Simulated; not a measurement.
## Run report: InH₂ClO₂, molecular dynamics (part 1 of 3)

The run: molecular dynamics of InH₂ClO₂. Method and program: RKS BHLYP/def2-SVP.

It belongs to a series of runs on one base structure; here: dynamics from the highest image of the converged band.

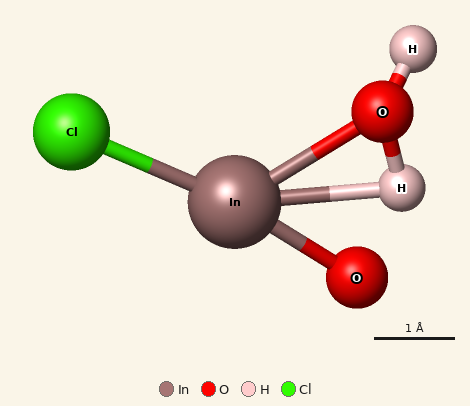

The structure as given in the input (ball-and-stick view, seen at a tilt). Sticks mark near contacts. Bond lengths as drawn: Cl–In 2.30 Å, H–In 2.11 Å, H–O 0.96 to 1.13 Å and In–O 1.91 to 2.23 Å.

Input file:
```yaml
crystal:
  periodic: [false, false, false]
  atoms:
    - { symbol: In, position_ang: [-0.772628, 0.576609, 0.504839] }
    - { symbol: O, position_ang: [1.007319, -0.514321, -0.273737] }
    - { symbol: O, position_ang: [-1.232078, -1.211409, 0.027829] }
    - { symbol: H, position_ang: [0.086973, -1.171214, -0.303442] }
    - { symbol: Cl, position_ang: [-0.576209, 2.77891, 1.142833] }
    - { symbol: H, position_ang: [1.486623, -0.458576, -1.098419] }
basis:
  gaussian: { orbitals: def2-SVP }
hamiltonian:
  xc: { name: BHLYP }
md:
  timestep: 0.5
  n_steps: 200
  ensemble: nve
  temperature: 300.0
  initial_velocities: maxwell_boltzmann
  seed: 9165
```

Machine: 2 threads of AMD EPYC (Zen 3), 16 GiB of memory available, shared host.

Launched with:
```bash
dft run input.yaml --threads 2 --pin off --max-ram 3072MiB --backend cpu --events-out ev --progress --plain --runs-dir out
```

Output:
```
Engine: dft, x86_64-unknown-linux-gnu
Functional definition: BHLYP
  parameter a = 0.5
  exchange = (1 - a)*b88_x + a*exact_x
  correlation = lyp_c
926 factors; integrals over basis functions are off by at most 2.8e-4 eV
mean field evaluation 1: about -21802.1953 eV, gradient 6.7e1 eV
mean field evaluation 2: about -21729.7913 eV, gradient 1.8e2 eV
mean field evaluation 4: about -21811.0070 eV, gradient 1.4e1 eV
mean field evaluation 8: about -21811.3450 eV, gradient 3.7e-1 eV
mean field evaluation 16: about -21811.3455 eV, gradient 1.2e-4 eV
mean field -21811.34551342 eV, -801.5521633571 hartree, gradient 3.2e-5 eV, S^2 0.000000; 0 other end points of the search recorded, 0 dependent functions left out
the calculation of the forces begins
reference -21811.34567257 eV, -801.5521692057 hartree; 28, 28 occupied and 54, 54 virtual orbitals, 926 factors
md step     0: t =     0.00 fs  T =   300.0 K  F+E_penalty+E_count = -21811.34551342 eV  E_kin = 0.155112 eV  conserved = -21811.19040142 eV  (28 SCF iters)
these checks for a lower state are left out or cut short: starts, cluster_reference, orbital_swaps, neighbouring_geometries, increment
926 factors; integrals over basis functions are off by at most 2.6e-4 eV
mean field -21811.34484911 eV, -801.5521389444 hartree, gradient 1.8e-5 eV, S^2 0.000000; 0 other end points of the search recorded, 0 dependent functions left out
the calculation of the forces begins
reference -21811.34500830 eV, -801.5521447945 hartree; 28, 28 occupied and 54, 54 virtual orbitals, 926 factors
md step     1: t =     0.50 fs  T =   298.7 K  F+E_penalty+E_count = -21811.34484911 eV  E_kin = 0.154452 eV  conserved = -21811.19039681 eV  (32 SCF iters)
[... from here on the SCF iterations and repeated set-up lines of each step are left out, up to the last step ...]
md step     2: t =     1.00 fs  T =   295.0 K  F+E_penalty+E_count = -21811.34293046 eV  E_kin = 0.152547 eV  conserved = -21811.19038356 eV  (29 SCF iters)
md step     3: t =     1.50 fs  T =   289.3 K  F+E_penalty+E_count = -21811.33996768 eV  E_kin = 0.149605 eV  conserved = -21811.19036315 eV  (30 SCF iters)
md step     4: t =     2.00 fs  T =   282.3 K  F+E_penalty+E_count = -21811.33628435 eV  E_kin = 0.145946 eV  conserved = -21811.19033800 eV  (30 SCF iters)
md step     5: t =     2.50 fs  T =   274.6 K  F+E_penalty+E_count = -21811.33227951 eV  E_kin = 0.141969 eV  conserved = -21811.19031097 eV  (30 SCF iters)
md step     6: t =     3.00 fs  T =   267.1 K  F+E_penalty+E_count = -21811.32838183 eV  E_kin = 0.138097 eV  conserved = -21811.19028499 eV  (30 SCF iters)
md step     7: t =     3.50 fs  T =   260.6 K  F+E_penalty+E_count = -21811.32500205 eV  E_kin = 0.134739 eV  conserved = -21811.19026306 eV  (30 SCF iters)
md step     8: t =     4.00 fs  T =   255.8 K  F+E_penalty+E_count = -21811.32248799 eV  E_kin = 0.132240 eV  conserved = -21811.19024752 eV  (30 SCF iters)
md step     9: t =     4.50 fs  T =   253.1 K  F+E_penalty+E_count = -21811.32108733 eV  E_kin = 0.130847 eV  conserved = -21811.19024011 eV  (30 SCF iters)
md step    10: t =     5.00 fs  T =   252.7 K  F+E_penalty+E_count = -21811.32091967 eV  E_kin = 0.130678 eV  conserved = -21811.19024212 eV  (29 SCF iters)
md step    11: t =     5.50 fs  T =   254.7 K  F+E_penalty+E_count = -21811.32195861 eV  E_kin = 0.131704 eV  conserved = -21811.19025429 eV  (29 SCF iters)
md step    12: t =     6.00 fs  T =   258.7 K  F+E_penalty+E_count = -21811.32402402 eV  E_kin = 0.133748 eV  conserved = -21811.19027648 eV  (40 SCF iters)
md step    13: t =     6.50 fs  T =   264.0 K  F+E_penalty+E_count = -21811.32678658 eV  E_kin = 0.136479 eV  conserved = -21811.19030801 eV  (39 SCF iters)
md step    14: t =     7.00 fs  T =   269.7 K  F+E_penalty+E_count = -21811.32978539 eV  E_kin = 0.139438 eV  conserved = -21811.19034690 eV  (39 SCF iters)
md step    15: t =     7.50 fs  T =   274.8 K  F+E_penalty+E_count = -21811.33246567 eV  E_kin = 0.142076 eV  conserved = -21811.19038934 eV  (39 SCF iters)
md step    16: t =     8.00 fs  T =   278.2 K  F+E_penalty+E_count = -21811.33424457 eV  E_kin = 0.143816 eV  conserved = -21811.19042894 eV  (38 SCF iters)
md step    17: t =     8.50 fs  T =   278.8 K  F+E_penalty+E_count = -21811.33461444 eV  E_kin = 0.144158 eV  conserved = -21811.19045647 eV  (34 SCF iters)
md step    18: t =     9.00 fs  T =   276.2 K  F+E_penalty+E_count = -21811.33328469 eV  E_kin = 0.142824 eV  conserved = -21811.19046092 eV  (38 SCF iters)
md step    19: t =     9.50 fs  T =   270.6 K  F+E_penalty+E_count = -21811.33034116 eV  E_kin = 0.139908 eV  conserved = -21811.19043331 eV  (38 SCF iters)
md step    20: t =    10.00 fs  T =   263.0 K  F+E_penalty+E_count = -21811.32636413 eV  E_kin = 0.135991 eV  conserved = -21811.19037299 eV  (39 SCF iters)
md step    21: t =    10.50 fs  T =   255.5 K  F+E_penalty+E_count = -21811.32241226 eV  E_kin = 0.132118 eV  conserved = -21811.19029393 eV  (40 SCF iters)
md step    22: t =    11.00 fs  T =   250.6 K  F+E_penalty+E_count = -21811.31978787 eV  E_kin = 0.129563 eV  conserved = -21811.19022474 eV  (40 SCF iters)
md step    23: t =    11.50 fs  T =   250.3 K  F+E_penalty+E_count = -21811.31959078 eV  E_kin = 0.129392 eV  conserved = -21811.19019922 eV  (30 SCF iters)
md step    24: t =    12.00 fs  T =   255.3 K  F+E_penalty+E_count = -21811.32221552 eV  E_kin = 0.131978 eV  conserved = -21811.19023755 eV  (30 SCF iters)
md step    25: t =    12.50 fs  T =   264.4 K  F+E_penalty+E_count = -21811.32705894 eV  E_kin = 0.136726 eV  conserved = -21811.19033281 eV  (30 SCF iters)
md step    26: t =    13.00 fs  T =   275.0 K  F+E_penalty+E_count = -21811.33263903 eV  E_kin = 0.142188 eV  conserved = -21811.19045140 eV  (30 SCF iters)
md step    27: t =    13.50 fs  T =   283.5 K  F+E_penalty+E_count = -21811.33710788 eV  E_kin = 0.146558 eV  conserved = -21811.19055014 eV  (41 SCF iters)
md step    28: t =    14.00 fs  T =   286.9 K  F+E_penalty+E_count = -21811.33891357 eV  E_kin = 0.148318 eV  conserved = -21811.19059604 eV  (40 SCF iters)
md step    29: t =    14.50 fs  T =   283.8 K  F+E_penalty+E_count = -21811.33731217 eV  E_kin = 0.146734 eV  conserved = -21811.19057794 eV  (40 SCF iters)
md step    30: t =    15.00 fs  T =   274.7 K  F+E_penalty+E_count = -21811.33255342 eV  E_kin = 0.142048 eV  conserved = -21811.19050553 eV  (40 SCF iters)
md step    31: t =    15.50 fs  T =   261.8 K  F+E_penalty+E_count = -21811.32574472 eV  E_kin = 0.135344 eV  conserved = -21811.19040113 eV  (30 SCF iters)
md step    32: t =    16.00 fs  T =   248.0 K  F+E_penalty+E_count = -21811.31851113 eV  E_kin = 0.128220 eV  conserved = -21811.19029067 eV  (30 SCF iters)
md step    33: t =    16.50 fs  T =   236.7 K  F+E_penalty+E_count = -21811.31258761 eV  E_kin = 0.122390 eV  conserved = -21811.19019776 eV  (29 SCF iters)
md step    34: t =    17.00 fs  T =   230.7 K  F+E_penalty+E_count = -21811.30944077 eV  E_kin = 0.119300 eV  conserved = -21811.19014045 eV  (29 SCF iters)
md step    35: t =    17.50 fs  T =   231.8 K  F+E_penalty+E_count = -21811.30997307 eV  E_kin = 0.119842 eV  conserved = -21811.19013108 eV  (29 SCF iters)
md step    36: t =    18.00 fs  T =   240.1 K  F+E_penalty+E_count = -21811.31432936 eV  E_kin = 0.124155 eV  conserved = -21811.19017429 eV  (30 SCF iters)
md step    37: t =    18.50 fs  T =   254.4 K  F+E_penalty+E_count = -21811.32182654 eV  E_kin = 0.131560 eV  conserved = -21811.19026619 eV  (33 SCF iters)
md step    38: t =    19.00 fs  T =   272.0 K  F+E_penalty+E_count = -21811.33102886 eV  E_kin = 0.140637 eV  conserved = -21811.19039169 eV  (40 SCF iters)
md step    39: t =    19.50 fs  T =   289.1 K  F+E_penalty+E_count = -21811.34000404 eV  E_kin = 0.149482 eV  conserved = -21811.19052250 eV  (40 SCF iters)
md step    40: t =    20.00 fs  T =   302.0 K  F+E_penalty+E_count = -21811.34678222 eV  E_kin = 0.156163 eV  conserved = -21811.19061900 eV  (40 SCF iters)
md step    41: t =    20.50 fs  T =   308.2 K  F+E_penalty+E_count = -21811.34997587 eV  E_kin = 0.159336 eV  conserved = -21811.19063977 eV  (40 SCF iters)
md step    42: t =    21.00 fs  T =   307.2 K  F+E_penalty+E_count = -21811.34939536 eV  E_kin = 0.158833 eV  conserved = -21811.19056251 eV  (41 SCF iters)
md step    43: t =    21.50 fs  T =   301.6 K  F+E_penalty+E_count = -21811.34634715 eV  E_kin = 0.155940 eV  conserved = -21811.19040732 eV  (41 SCF iters)
md step    44: t =    22.00 fs  T =   296.0 K  F+E_penalty+E_count = -21811.34328534 eV  E_kin = 0.153043 eV  conserved = -21811.19024200 eV  (41 SCF iters)
md step    45: t =    22.50 fs  T =   295.2 K  F+E_penalty+E_count = -21811.34276220 eV  E_kin = 0.152609 eV  conserved = -21811.19015336 eV  (29 SCF iters)
md step    46: t =    23.00 fs  T =   301.6 K  F+E_penalty+E_count = -21811.34612982 eV  E_kin = 0.155938 eV  conserved = -21811.19019227 eV  (29 SCF iters)
md step    47: t =    23.50 fs  T =   314.2 K  F+E_penalty+E_count = -21811.35278656 eV  E_kin = 0.162448 eV  conserved = -21811.19033814 eV  (30 SCF iters)
md step    48: t =    24.00 fs  T =   328.7 K  F+E_penalty+E_count = -21811.36048472 eV  E_kin = 0.169971 eV  conserved = -21811.19051383 eV  (40 SCF iters)
md step    49: t =    24.50 fs  T =   340.1 K  F+E_penalty+E_count = -21811.36648241 eV  E_kin = 0.175845 eV  conserved = -21811.19063775 eV  (40 SCF iters)
md step    50: t =    25.00 fs  T =   344.5 K  F+E_penalty+E_count = -21811.36878937 eV  E_kin = 0.178123 eV  conserved = -21811.19066652 eV  (40 SCF iters)
md step    51: t =    25.50 fs  T =   340.9 K  F+E_penalty+E_count = -21811.36686263 eV  E_kin = 0.176259 eV  conserved = -21811.19060387 eV  (40 SCF iters)
md step    52: t =    26.00 fs  T =   330.9 K  F+E_penalty+E_count = -21811.36159613 eV  E_kin = 0.171114 eV  conserved = -21811.19048223 eV  (40 SCF iters)
md step    53: t =    26.50 fs  T =   318.2 K  F+E_penalty+E_count = -21811.35484411 eV  E_kin = 0.164502 eV  conserved = -21811.19034167 eV  (40 SCF iters)
md step    54: t =    27.00 fs  T =   306.7 K  F+E_penalty+E_count = -21811.34879773 eV  E_kin = 0.158581 eV  conserved = -21811.19021680 eV  (30 SCF iters)
md step    55: t =    27.50 fs  T =   300.3 K  F+E_penalty+E_count = -21811.34542501 eV  E_kin = 0.155292 eV  conserved = -21811.19013329 eV  (33 SCF iters)
md step    56: t =    28.00 fs  T =   301.6 K  F+E_penalty+E_count = -21811.34604520 eV  E_kin = 0.155936 eV  conserved = -21811.19010908 eV  (29 SCF iters)
md step    57: t =    28.50 fs  T =   311.2 K  F+E_penalty+E_count = -21811.35103457 eV  E_kin = 0.160880 eV  conserved = -21811.19015505 eV  (29 SCF iters)
md step    58: t =    29.00 fs  T =   327.6 K  F+E_penalty+E_count = -21811.35966069 eV  E_kin = 0.169388 eV  conserved = -21811.19027278 eV  (40 SCF iters)
md step    59: t =    29.50 fs  T =   347.4 K  F+E_penalty+E_count = -21811.37008781 eV  E_kin = 0.179640 eV  conserved = -21811.19044735 eV  (40 SCF iters)
md step    60: t =    30.00 fs  T =   365.6 K  F+E_penalty+E_count = -21811.37965769 eV  E_kin = 0.189020 eV  conserved = -21811.19063794 eV  (40 SCF iters)
md step    61: t =    30.50 fs  T =   376.7 K  F+E_penalty+E_count = -21811.38556747 eV  E_kin = 0.194792 eV  conserved = -21811.19077572 eV  (40 SCF iters)
md step    62: t =    31.00 fs  T =   377.5 K  F+E_penalty+E_count = -21811.38594548 eV  E_kin = 0.195164 eV  conserved = -21811.19078179 eV  (40 SCF iters)
md step    63: t =    31.50 fs  T =   368.2 K  F+E_penalty+E_count = -21811.38100727 eV  E_kin = 0.190391 eV  conserved = -21811.19061650 eV  (40 SCF iters)
md step    64: t =    32.00 fs  T =   354.4 K  F+E_penalty+E_count = -21811.37355208 eV  E_kin = 0.183216 eV  conserved = -21811.19033610 eV  (40 SCF iters)
md step    65: t =    32.50 fs  T =   344.1 K  F+E_penalty+E_count = -21811.36800646 eV  E_kin = 0.177910 eV  conserved = -21811.19009685 eV  (40 SCF iters)
md step    66: t =    33.00 fs  T =   344.2 K  F+E_penalty+E_count = -21811.36804326 eV  E_kin = 0.177982 eV  conserved = -21811.19006131 eV  (30 SCF iters)
md step    67: t =    33.50 fs  T =   355.7 K  F+E_penalty+E_count = -21811.37419130 eV  E_kin = 0.183926 eV  conserved = -21811.19026528 eV  (30 SCF iters)
md step    68: t =    34.00 fs  T =   372.8 K  F+E_penalty+E_count = -21811.38333176 eV  E_kin = 0.192750 eV  conserved = -21811.19058206 eV  (40 SCF iters)
md step    69: t =    34.50 fs  T =   386.3 K  F+E_penalty+E_count = -21811.39057883 eV  E_kin = 0.199754 eV  conserved = -21811.19082506 eV  (40 SCF iters)
md step    70: t =    35.00 fs  T =   389.1 K  F+E_penalty+E_count = -21811.39208070 eV  E_kin = 0.201201 eV  conserved = -21811.19087970 eV  (40 SCF iters)
md step    71: t =    35.50 fs  T =   379.2 K  F+E_penalty+E_count = -21811.38682260 eV  E_kin = 0.196074 eV  conserved = -21811.19074839 eV  (40 SCF iters)
md step    72: t =    36.00 fs  T =   360.1 K  F+E_penalty+E_count = -21811.37668822 eV  E_kin = 0.186178 eV  conserved = -21811.19051071 eV  (40 SCF iters)
md step    73: t =    36.50 fs  T =   338.5 K  F+E_penalty+E_count = -21811.36529135 eV  E_kin = 0.175027 eV  conserved = -21811.19026433 eV  (33 SCF iters)
md step    74: t =    37.00 fs  T =   321.8 K  F+E_penalty+E_count = -21811.35645980 eV  E_kin = 0.166373 eV  conserved = -21811.19008722 eV  (29 SCF iters)
md step    75: t =    37.50 fs  T =   315.2 K  F+E_penalty+E_count = -21811.35297383 eV  E_kin = 0.162947 eV  conserved = -21811.19002714 eV  (29 SCF iters)
md step    76: t =    38.00 fs  T =   320.4 K  F+E_penalty+E_count = -21811.35577714 eV  E_kin = 0.165676 eV  conserved = -21811.19010138 eV  (29 SCF iters)
md step    77: t =    38.50 fs  T =   335.4 K  F+E_penalty+E_count = -21811.36369605 eV  E_kin = 0.173400 eV  conserved = -21811.19029572 eV  (30 SCF iters)
md step    78: t =    39.00 fs  T =   354.2 K  F+E_penalty+E_count = -21811.37369395 eV  E_kin = 0.183135 eV  conserved = -21811.19055895 eV  (40 SCF iters)
md step    79: t =    39.50 fs  T =   369.3 K  F+E_penalty+E_count = -21811.38173398 eV  E_kin = 0.190935 eV  conserved = -21811.19079915 eV  (40 SCF iters)
md step    80: t =    40.00 fs  T =   374.0 K  F+E_penalty+E_count = -21811.38425820 eV  E_kin = 0.193358 eV  conserved = -21811.19090003 eV  (40 SCF iters)
md step    81: t =    40.50 fs  T =   365.9 K  F+E_penalty+E_count = -21811.37996474 eV  E_kin = 0.189188 eV  conserved = -21811.19077686 eV  (40 SCF iters)
md step    82: t =    41.00 fs  T =   349.2 K  F+E_penalty+E_count = -21811.37100322 eV  E_kin = 0.180545 eV  conserved = -21811.19045778 eV  (41 SCF iters)
md step    83: t =    41.50 fs  T =   333.2 K  F+E_penalty+E_count = -21811.36240922 eV  E_kin = 0.172290 eV  conserved = -21811.19011939 eV  (30 SCF iters)
md step    84: t =    42.00 fs  T =   327.6 K  F+E_penalty+E_count = -21811.35937240 eV  E_kin = 0.169381 eV  conserved = -21811.18999188 eV  (31 SCF iters)
md step    85: t =    42.50 fs  T =   335.8 K  F+E_penalty+E_count = -21811.36381891 eV  E_kin = 0.173646 eV  conserved = -21811.19017314 eV  (31 SCF iters)
md step    86: t =    43.00 fs  T =   352.9 K  F+E_penalty+E_count = -21811.37298282 eV  E_kin = 0.182444 eV  conserved = -21811.19053889 eV  (40 SCF iters)
md step    87: t =    43.50 fs  T =   368.2 K  F+E_penalty+E_count = -21811.38123104 eV  E_kin = 0.190377 eV  conserved = -21811.19085390 eV  (40 SCF iters)
md step    88: t =    44.00 fs  T =   372.5 K  F+E_penalty+E_count = -21811.38357264 eV  E_kin = 0.192617 eV  conserved = -21811.19095553 eV  (40 SCF iters)
md step    89: t =    44.50 fs  T =   362.4 K  F+E_penalty+E_count = -21811.37819475 eV  E_kin = 0.187363 eV  conserved = -21811.19083201 eV  (40 SCF iters)
md step    90: t =    45.00 fs  T =   340.8 K  F+E_penalty+E_count = -21811.36677927 eV  E_kin = 0.176203 eV  conserved = -21811.19057588 eV  (40 SCF iters)
```

Time and hardware: the BHLYP/def2-SVP dynamics run behind this (6 atoms in its input) took 5.8 min (wall time) on 2 threads of AMD EPYC 7R43 (Zen 3). The machine was shared, so the time is rough. The program was a development build.
